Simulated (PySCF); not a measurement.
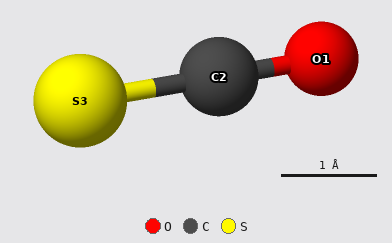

**Figure 1.** The structure (ball-and-stick view, seen at a tilt; atoms are numbered from 1 in the order of the input). Bond lengths as drawn: C–O 1.15 Å and C–S 1.56 Å.

## Excited-state calculation, with input and output: COS

COS, SMILES O=C=S, computed with TDDFT PBE/def2-TZVPD, vertical, gas phase, core orbitals frozen in the response (PySCF 2.14.0).

The geometry comes from this level: PBE0-D3(BJ)/def2-TZVP.

The input
```
{"job": {"kind": "uv", "xc": "PBE", "basis": "def2-TZVPD", "nstates": 3, "ntriplets": 0, "dynamic": true}, "charge": 0, "multiplicity": 1}
O      0.000000    -0.000000    -1.287422
C     -0.000000    -0.000000    -0.135065
S     -0.000000     0.000000     1.422487
```

The first line tells a small driver script what to run in PySCF; the rest is the geometry in Å.

Output
```
coarse grid: 3800 points
cycle   1  E = -511.2412309819  dE =  5.144e-01  |g| = 6.580e-01  |ddm| = 1.691e+00
cycle   2  E = -510.3176493579  dE =  9.236e-01  |g| = 2.184e+00  |ddm| = 1.343e+00
cycle   3  E = -511.2917124062  dE = -9.741e-01  |g| = 2.926e-01  |ddm| = 1.186e+00
cycle   4  E = -511.3053045954  dE = -1.359e-02  |g| = 2.134e-01  |ddm| = 3.601e-01
cycle   5  E = -511.3173991255  dE = -1.209e-02  |g| = 5.266e-02  |ddm| = 1.629e-01
cycle   6  E = -511.3181057335  dE = -7.066e-04  |g| = 1.185e-02  |ddm| = 4.553e-02
cycle   7  E = -511.3181491072  dE = -4.337e-05  |g| = 9.008e-04  |ddm| = 9.628e-03
cycle   8  E = -511.3181493299  dE = -2.226e-07  |g| = 1.889e-04  |ddm| = 8.207e-04
final grid: 34168 points
cycle   9  E = -511.3181229674  dE =  1.249e-05  |g| = 1.620e-02  |ddm| = 4.101e-02
cycle  10  E = -511.3178713402  dE =  2.516e-04  |g| = 3.981e-02  |ddm| = 2.477e-02
cycle  11  E = -511.3181631350  dE = -2.918e-04  |g| = 4.780e-03  |ddm| = 1.838e-02
cycle  12  E = -511.3181654751  dE = -2.340e-06  |g| = 2.902e-03  |ddm| = 4.542e-03
cycle  13  E = -511.3181679387  dE = -2.464e-06  |g| = 1.704e-04  |ddm| = 1.973e-03
cycle  14  E = -511.3181679456  dE = -6.929e-09  |g| = 2.490e-05  |ddm| = 1.720e-04
cycle  15  E = -511.3181679458  dE = -1.459e-10  |g| = 3.588e-06  |ddm| = 1.815e-05
```

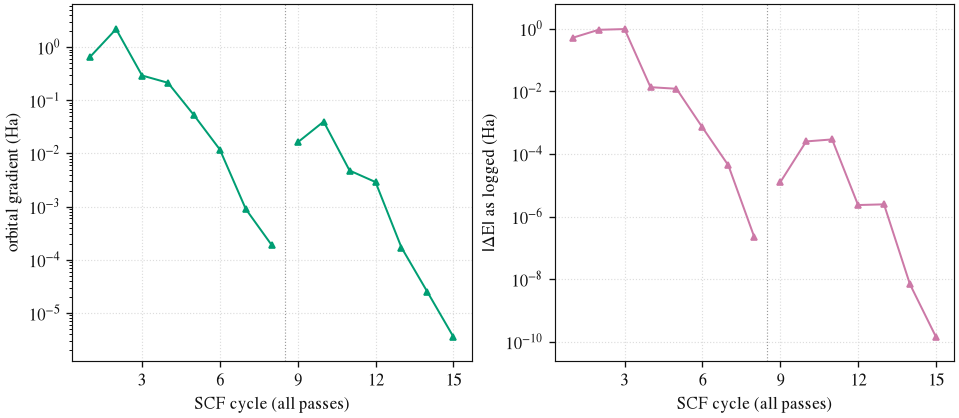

**Figure 2.** Convergence of the self-consistent field: orbital gradient and size of the energy change against the SCF cycle. The dotted line marks the change from a coarse to the final integration grid. The first 8 cycles use a coarse grid, the final grid takes over at cycle 9, and the field converges after 15 cycles in all.

```
converged SCF energy = -511.3181679458

Static polarisability (au): isotropic 34.579, principal 26.229 26.229 51.280

Singlet excitations
state   eV       nm        f      main configurations
  1   5.5829    222.1   0.00000   H-1->L+1 0.48, H->L 0.48
  2   5.8126    213.3   0.00000   H->L 0.37, H-1->L+1 0.37, H-1->L 0.13
  3   5.8126    213.3   0.00000   H-1->L 0.37, H->L+1 0.37, H->L 0.13
```

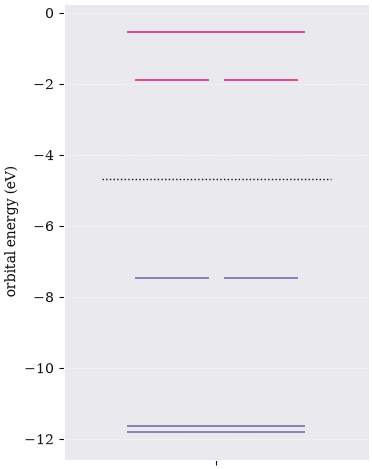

**Figure 3.** Orbital energies near the frontier; the dotted line parts filled from empty levels, and levels within 0.02 eV of each other stand side by side. Highest filled −7.48 eV, lowest empty −1.89 eV, 5.59 eV apart.

Summary

```csv
quantity,value
outcome,converged
total energy,−511.318168 hartree
HOMO,−7.48 eV
LUMO,−1.89 eV
dipole moment,0.70 D
mean polarisability,34.58 a.u.
lowest excitation,5.58 eV
hardware,"2 threads of Intel Xeon @ 2.50GHz (Skylake/Cascade Lake), 189 GiB of memory available, shared host"
wall time,12 s (CPU time 17 s)
peak memory,0.39 GiB
```
